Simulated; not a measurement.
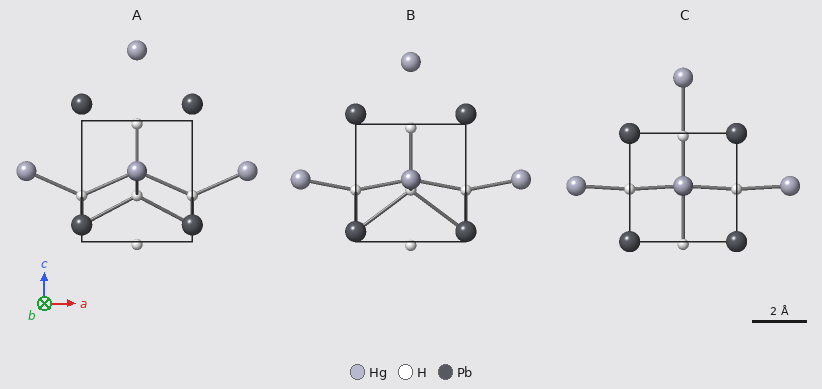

3 geometries from one relaxation of solid HgH3Pb (built on the tetragonal perovskite type) (coarse preliminary run), in shuffled order. A ball-and-stick model of the cell of the calculation, seen along the b axis.

Case: tetragonal perovskite type (P4mm, No. 99).

Level of theory: DFT PBE, scalar-relativistic, plane waves, PAW. Settings: plane-wave cutoff 420 eV; k-point mesh 4 × 4 × 4; occupations gaussian; smearing width 0.1 eV; no spin polarisation; cell and atoms relaxed; force threshold 0.04 eV/Å; at most 70 steps.

Put them in the order of the run, from the start to the converged end.

C, B, A. They are steps 0, 3, 8, at +117 meV per atom, +41.0 meV per atom relative to the last. After 7 accepted moves (8 points after the start) the energy has fallen by 117 meV per atom. The largest force component goes from 0.32 to 0.017 eV/Å. The pressure goes from 6.45 to −0.02 GPa. The SCF was repeated once at an unchanged geometry on a basis and grid sized afresh for the cell, which shifted the energy by 2.7 meV per atom at most. The Pb atom moves most relative to the cell: 0.62 Å along +c. By element the largest moves are Pb 0.62 Å, H 0.47 Å, Hg 0.31 Å. Cell: a = b 3.977 → 4.115 Å (+3.5 %), c 4.027 → 4.494 Å (+11.6 %). Volume +19.4 %. Near-neighbour distances that change, for instance: H–Hg 2.175 → 2.732 Å, H–Pb 2.788 → 2.328 Å, H–Hg 1.992 → 2.251 Å, H–Hg 1.853 → 1.762 Å. The space group stays P4mm (No. 99).

Limits of the set-up: the k-point mesh is coarse for a cell with partly filled bands.

Time and hardware: the PBE cell relaxation behind this (5 atoms in its input) took 31 s of wall time on one thread of Arm Neoverse V1, with a peak memory of 0.34 GiB. Command: `dft run input.yaml --threads 1 --pin off --max-ram 2560MiB --backend cpu --events-out ev --progress --plain --runs-dir out`. The host was shared, and the program was a development build.
